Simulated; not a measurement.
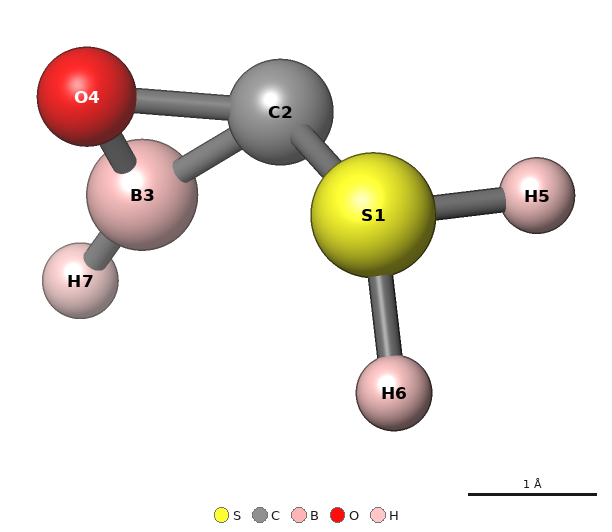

Orthographic view. Atoms fade into the background with distance from the viewer. The computed structure is the end point of a PBE0-D4/def2-TZVP optimisation. No frequency run is at hand to confirm it as a minimum.

Give the geometry as a Z-matrix, atoms in numerical order, with these reference atoms: 2 to 1; 3 to 2, 1; 4 to 3, 2, 1; 5 to 1, 2, 3; 6 to 1, 5, 2; 7 to 3, 4, 2.

```
S  
C    1   1.763
B    2   1.500   1   121.9
O    3   1.336   2    65.0   1    92.1
H    1   1.340   2    97.0   3   128.1
H    1   1.402   5    91.4   2   124.3
H    3   1.185   4   137.0   2   179.5
```

The PBE0-D4/def2-TZVP run behind this (7 atoms in its input) took 24 s of wall time on 2 threads of Intel Xeon 6975P-C. The host was shared, and the program was a development build.
